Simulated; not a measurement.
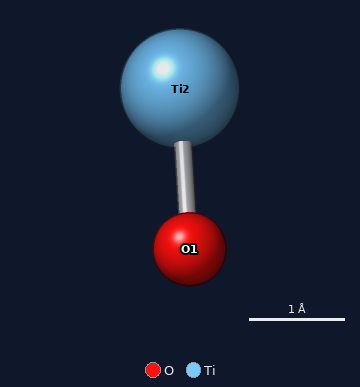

The input geometry (ball-and-stick view, seen at an oblique angle; atoms are numbered from 1 in the order of the input). Sticks mark near contacts.

**Geometry relaxation of TiO (charge +1)**

- system: TiO, charge +1, multiplicity 4
- method: UKS PBE0-D4/def2-TZVPP

Figures and captions count atoms from 1; the log counts them from 0 in places.

Input:
```yaml
crystal:
  periodic: [false, false, false]
  atoms:
    - { symbol: O, position_ang: [7.0e-08, 2.9e-07, -0.06809824] }
    - { symbol: Ti, position_ang: [-7.0e-08, -2.9e-07, 1.74597824] }
magnetization:
  spin_polarized: true
  initial_magnetization: 3
total_charge: 1
basis:
  gaussian: { orbitals: def2-TZVPP }
hamiltonian:
  xc: pbe0
  dispersion: d4
relax:
  f_tol: 0.002
  max_steps: 150
```

Launched with:
```bash
dft run input.yaml --threads 2 --pin off --max-ram 5120MiB --backend cpu --events-out ev --progress --plain --runs-dir out
```

What the program printed:
```
The last accepted step is kept in [file] (removed where the run ends without a failure and the disk answers)
Engine: dft, aarch64-unknown-linux-gnu
Functional definition: PBE0
  parameter a = 0.25
  parameter kappa = 0.804
  parameter beta = 0.06672455060314922
  exchange = (1 - a)*pbe_x(kappa = kappa, mu = beta*pi^2/3) + a*exact_x
  correlation = pbe_c(beta = beta)
663 factors; their error is unknown
mean field evaluation 1: about -25130.8478 eV, gradient 6.0e1 eV
mean field evaluation 2: about -24945.8634 eV, gradient 1.3e2 eV
mean field evaluation 4: about -25142.2000 eV, gradient 1.6e1 eV
mean field evaluation 8: about -25143.6061 eV, gradient 1.4e-1 eV
mean field evaluation 16: about -25143.7397 eV, gradient 1.4e-4 eV
mean field evaluation 32: about -25144.8598 eV, gradient 5.9e-2 eV
mean field evaluation 64: about -25144.8586 eV, gradient 1.4e-2 eV
mean field -25144.86000217 eV, -924.0565612815 hartree, gradient 3.5e-8 eV, S^2 3.753094; 9 other end points of the search recorded, 0 dependent functions left out
the calculation of the forces begins
reference -25144.86004100 eV, -924.0565627085 hartree; 16, 13 occupied and 79, 82 virtual orbitals, 663 factors
relax step   1: F+E_penalty+E_count = -25144.88550507 eV  Δ(F+E_penalty+E_count) = +0.000e0 eV  max|allowed force component| = 6.903e-1 eV/Å  Δτ_max = 0.0000 Å  (513 SCF iters, accepted)
these checks for a lower state are left out or cut short: starts, cluster_reference, orbital_swaps, neighbouring_geometries, increment
663 factors; their error is unknown
mean field evaluation 96: about -25144.8682 eV, gradient 3.3e-4 eV
mean field -25144.86818345 eV, -924.0568619379 hartree, gradient 8.9e-9 eV, S^2 3.753114; 0 other end points of the search recorded, 0 dependent functions left out
the calculation of the forces begins
reference -25144.86822273 eV, -924.0568633815 hartree; 16, 13 occupied and 79, 82 virtual orbitals, 663 factors
relax step   2: F+E_penalty+E_count = -25144.89363040 eV  Δ(F+E_penalty+E_count) = -8.125e-3 eV  max|allowed force component| = 2.910e-1 eV/Å  Δτ_max = 0.0083 Å  (168 SCF iters, accepted)
these checks for a lower state are left out or cut short: starts, cluster_reference, orbital_swaps, neighbouring_geometries, increment
663 factors; their error is unknown
mean field -25144.87008217 eV, -924.0569317148 hartree, gradient 7.1e-9 eV, S^2 3.753130; 0 other end points of the search recorded, 0 dependent functions left out
the calculation of the forces begins
reference -25144.87012176 eV, -924.0569331697 hartree; 16, 13 occupied and 79, 82 virtual orbitals, 663 factors
relax step   3: F+E_penalty+E_count = -25144.89549042 eV  Δ(F+E_penalty+E_count) = -1.860e-3 eV  max|allowed force component| = 8.735e-3 eV/Å  Δτ_max = 0.0063 Å  (163 SCF iters, accepted)
these checks for a lower state are left out or cut short: starts, cluster_reference, orbital_swaps, neighbouring_geometries, increment
663 factors; their error is unknown
mean field -25144.87008516 eV, -924.0569318244 hartree, gradient 5.8e-6 eV, S^2 3.753131; 0 other end points of the search recorded, 0 dependent functions left out
the calculation of the forces begins
reference -25144.87012476 eV, -924.0569332796 hartree; 16, 13 occupied and 79, 82 virtual orbitals, 663 factors
relax step   4: F+E_penalty+E_count = -25144.89549222 eV  Δ(F+E_penalty+E_count) = -1.806e-6 eV  max|allowed force component| = 3.382e-5 eV/Å  Δτ_max = 0.0002 Å  (63 SCF iters, accepted)
663 factors; their error is unknown
mean field evaluation 128: about -25144.7361 eV, gradient 9.1e-2 eV
mean field evaluation 160: about -25143.8415 eV, gradient 5.7e-1 eV
```

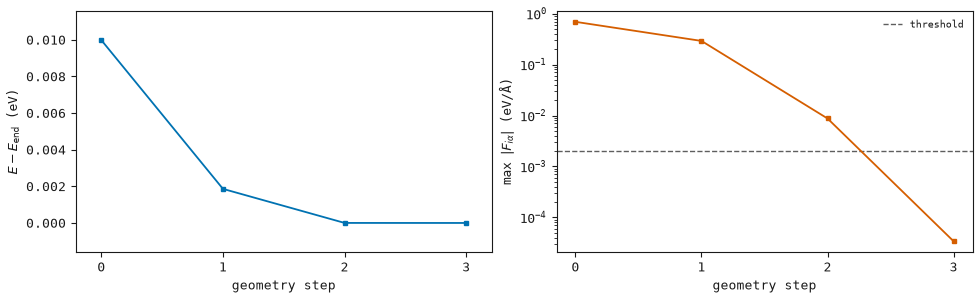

Progress of the relaxation, step by step (the first geometry is step 0 here and step 1 in the log). Over 3 geometry steps the energy falls by 0.010 eV. The largest force component goes from 0.69 to under 0.0001 eV/Å. The largest moves after the best rigid fit, 0.015 Å, are those of O1 and Ti2. Largest moves by element: Ti 0.015 Å, O 0.015 Å. Among the contacts that change: O1–Ti2 1.814 → 1.844 Å. (Atoms are counted from 1 in the order of the input.)

```
mean field -25144.87008516 eV, -924.0569318244 hartree, gradient 5.8e-6 eV, S^2 3.753131; 8 other end points of the search recorded, 0 dependent functions left out
the calculation of the forces begins
reference -25144.87012476 eV, -924.0569332796 hartree; 16, 13 occupied and 79, 82 virtual orbitals, 663 factors
Total energy: -25144.89553182 eV, -924.0578669722 hartree
Atom 0 at     0.000000     0.000000    -0.082876 Å, force     0.000000    -0.000000    -0.000034 eV/Å
Atom 1 at    -0.000000    -0.000000     1.760756 Å, force    -0.000000     0.000000     0.000034 eV/Å
Dipole moment:     0.002868    -0.010533     1.254790 e Å
```

Trajectory as extended XYZ (Å, eV, eV/Å), 4 frames, from step=1 to step=4:
```
2
Properties=species:S:1:pos:R:3:forces:R:3 step=1 energy=-25144.88550
O     0.0000    0.0000   -0.0681    0.0000   0.0000  -0.6903
Ti    0.0000    0.0000    1.7460    0.0000   0.0000   0.6903
2
Properties=species:S:1:pos:R:3:forces:R:3 step=2 energy=-25144.89363
O     0.0000    0.0000   -0.0764    0.0000   0.0000  -0.2910
Ti    0.0000    0.0000    1.7543    0.0000   0.0000   0.2910
2
Properties=species:S:1:pos:R:3:forces:R:3 step=3 energy=-25144.89549
O     0.0000    0.0000   -0.0827    0.0000   0.0000  -0.0087
Ti    0.0000    0.0000    1.7606    0.0000   0.0000   0.0087
2
Properties=species:S:1:pos:R:3:forces:R:3 step=4 energy=-25144.89549
O     0.0000    0.0000   -0.0829    0.0000   0.0000   0.0000
Ti    0.0000    0.0000    1.7608    0.0000   0.0000   0.0000
```

Summary:

```csv
quantity,value
outcome,converged
total energy,−25144.8955 eV
mean-field energy,−25144.8701 eV
⟨S²⟩,3.753
SCF solution under orbital rotations,stable
largest force (length of the vector) at the end,under 0.001 eV/Å
hardware,"2 threads of Arm Neoverse V1, 24 GiB of memory available, shared host"
wall time,49 s (CPU time 97 s)
peak memory,0.24 GiB
```
